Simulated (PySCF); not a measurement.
# Run report: B$_{14}$N$_{14}$H$_{14}$, excited-state calculation

The run: excited-state calculation of B$_{14}$N$_{14}$H$_{14}$. Method and program: TDA wB97X-D/6-31G*, vertical, gas phase, core orbitals frozen in the response, virtual orbitals cut by energy (PySCF 2.14.0).

The geometry comes from this level: GFN2-xTB.

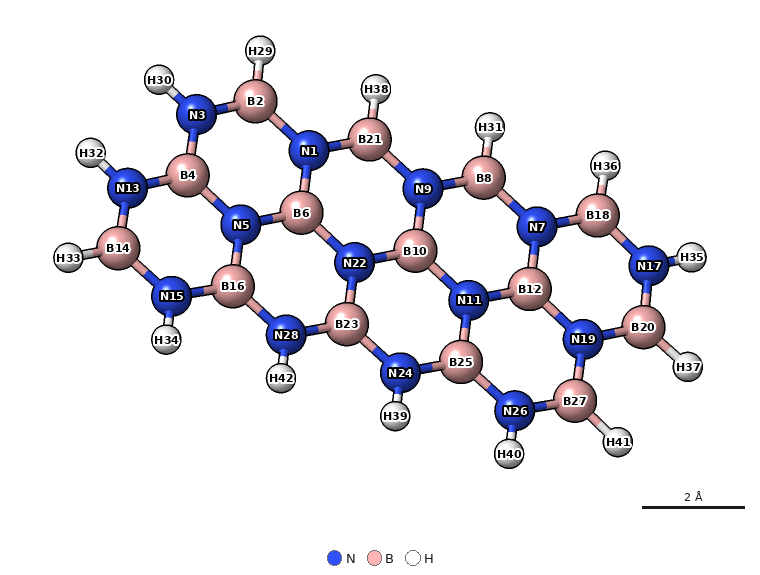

**Figure 1.** The structure (ball-and-stick view, seen at a tilt; atoms are numbered from 1 in the order of the input). Bond lengths as drawn: B–H 1.17 to 1.18 Å, B–N 1.41 to 1.45 Å and H–N 1.01 Å.

The input
```
{"job": {"kind": "uv", "basis": "6-31G*", "grid": 1, "kgrid": 0, "vcut": 1.5, "nstates": 6, "ntriplets": 2, "tda": true, "delta": ["ip_vertical"], "pop": true, "xc": "wB97X-D"}, "charge": 0, "multiplicity": 1}
N     -1.870758     1.797090    -0.000898
B     -3.121557     2.501533    -0.001218
N     -4.322523     1.765826     0.000006
B     -4.353260     0.335999     0.000892
N     -3.109750    -0.373621     0.000851
B     -1.869185     0.351250     0.000233
N      3.107022     1.793633    -0.000372
B      1.860892     2.496809    -0.000669
N      0.617211     1.794770    -0.000710
B      0.617678     0.350426     0.000178
N      1.865859    -0.363977     0.000632
B      3.113832     0.346866     0.000300
N     -5.577683    -0.398737     0.000305
B     -5.617411    -1.812612     0.000457
N     -4.376614    -2.490962     0.001808
B     -3.118623    -1.809528     0.001526
N      5.553870     1.757396    -0.001342
B      4.350469     2.501219    -0.001301
N      4.365361    -0.381726     0.000187
B      5.597446     0.342479    -0.000821
B     -0.628682     2.499273    -0.001403
N     -0.625206    -0.367333     0.000428
B     -0.628813    -1.805795     0.001113
N      0.620602    -2.493780     0.001024
B      1.861567    -1.799222     0.000962
N      3.116006    -2.489184     0.001128
B      4.352703    -1.817067     0.001529
N     -1.873118    -2.500446     0.002626
H     -3.151581     3.673888    -0.003122
H     -5.199226     2.264733    -0.000052
H      1.862503     3.669099    -0.000735
H     -6.443844     0.117522    -0.000157
H     -6.637307    -2.396193    -0.000910
H     -4.373967    -3.499139     0.002271
H      6.426485     2.263267    -0.001808
H      4.381988     3.673870    -0.002189
H      6.630738    -0.215629    -0.001145
H     -0.626360     3.671098    -0.001903
H      0.624816    -3.502718     0.000873
H      3.108396    -3.498008     0.001529
H      5.356958    -2.425537     0.002726
H     -1.871008    -3.509311     0.003791
```

The first line tells a small driver script what to run in PySCF; the rest is the geometry in Å.

Launched with:
```bash
OMP_NUM_THREADS=2 python <driver script> task.json out
```

Output
```
start: PBE on a coarse grid of 36445 points
cycle   1  E = -1122.6141014836  dE =  4.788e+00  |g| = 1.365e+00  |ddm| = 7.478e+00
cycle   2  E = -1121.9221698271  dE =  6.919e-01  |g| = 2.205e+00  |ddm| = 3.130e+00
cycle   3  E = -1123.0367338845  dE = -1.115e+00  |g| = 2.196e-01  |ddm| = 2.063e+00
cycle   4  E = -1123.0486707904  dE = -1.194e-02  |g| = 8.245e-02  |ddm| = 2.742e-01
cycle   5  E = -1123.0501337991  dE = -1.463e-03  |g| = 3.185e-02  |ddm| = 8.671e-02
cycle   6  E = -1123.0503684880  dE = -2.347e-04  |g| = 9.089e-03  |ddm| = 3.530e-02
final grid: 161383 points
cycle   7  E = -1123.9334522307  dE = -2.469e-02  |g| = 8.391e-02  |ddm| = 5.756e-01
cycle   8  E = -1123.9350330963  dE = -1.581e-03  |g| = 4.822e-02  |ddm| = 1.172e-01
cycle   9  E = -1123.9356164815  dE = -5.834e-04  |g| = 1.735e-02  |ddm| = 4.357e-02
cycle  10  E = -1123.9357068515  dE = -9.037e-05  |g| = 3.427e-03  |ddm| = 2.143e-02
cycle  11  E = -1123.9357132058  dE = -6.354e-06  |g| = 1.229e-03  |ddm| = 4.803e-03
cycle  12  E = -1123.9357156813  dE = -2.475e-06  |g| = 4.513e-04  |ddm| = 1.707e-03
cycle  13  E = -1123.9357123336  dE =  3.348e-06  |g| = 9.139e-05  |ddm| = 6.829e-04
converged SCF energy = -1123.9357123336
Vertical ionisation energy (delta-SCF) = 8.5843 eV   <S^2> = 0.767

Static polarisability (au): isotropic 225.605, principal 102.228 246.787 327.799

Singlet excitations
state   eV       nm        f      main configurations
  1   6.7285    184.3   0.04404   H-2->L 0.28, H->L+2 0.17, H->L+1 0.16
  2   6.8740    180.4   0.13748   H->L 0.21, H-2->L 0.13, H-2->L+1 0.13
  3   7.1046    174.5   0.17900   H-1->L 0.23, H->L+1 0.14, H-2->L 0.11
  4   7.1957    172.3   0.05054   H-1->L+1 0.21, H-3->L 0.17
  5   7.3216    169.3   0.73714   H->L+2 0.20, H-1->L+1 0.10
  6   7.3703    168.2   0.58264   H-1->L 0.15, H-1->L+2 0.13, H->L+4 0.11

Triplet excitations (Tamm-Dancoff, eV): 6.3993 6.4207
```

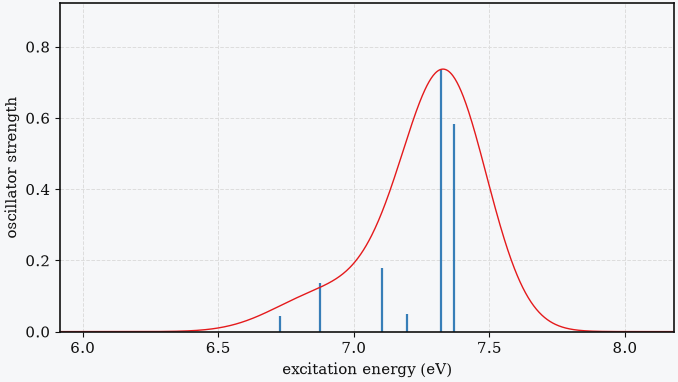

**Figure 2.** Computed excitations as sticks (degenerate states added up, dark ones marked on the axis), with a Gaussian envelope of 0.35 eV full width at half maximum, scaled to the tallest. Of the 6 states the lowest lies at 6.73 eV (f = 0.044); the strongest line is at 7.32 eV, or 169 nm (f = 0.737).

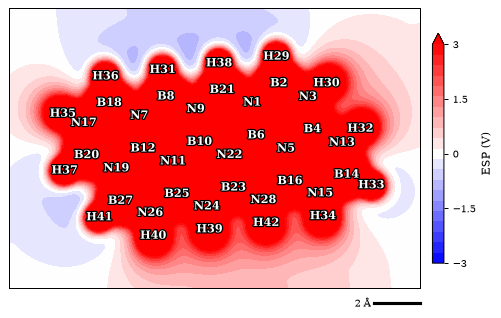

**Figure 3.** Molecular electrostatic potential on the molecular plane.

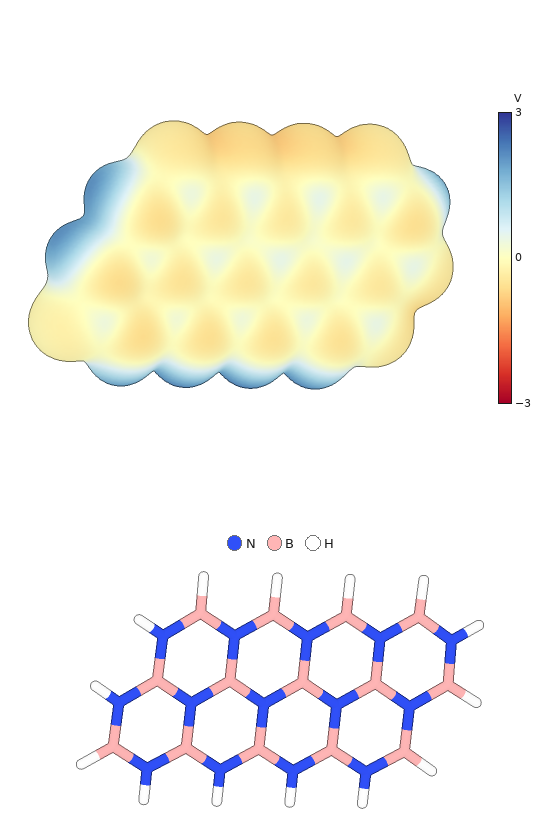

**Figure 4.** The molecular electrostatic potential painted on the density surface at 0.002 e/bohr³, seen at a tilt; red is negative and blue positive. The bare structure is drawn below in the same view. Its dipole moment is 4.25 D.

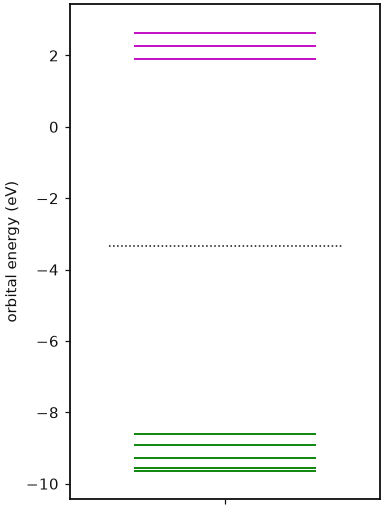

**Figure 5.** Orbital energies near the frontier; the dotted line parts filled from empty levels, and levels within 0.02 eV of each other stand side by side. Highest filled −8.60 eV, lowest empty 1.91 eV, 10.51 eV apart.

Key numbers

| quantity | value |
| --- | --- |
| outcome | converged |
| total energy | −1123.935712 hartree |
| HOMO | −8.60 eV |
| LUMO | 1.91 eV |
| dipole moment | 4.25 D |
| mean polarisability | 225.60 a.u. |
| vertical ionisation energy | 8.58 eV |
| lowest singlet excitation | 6.73 eV |
| hardware | 2 CPU threads, shared host |
| wall time | 4.6 min (CPU time 8.7 min) |
| peak memory | 1.6 GiB |

Hardware used: 2 threads of Arm Neoverse N1. The machine was shared with other jobs.
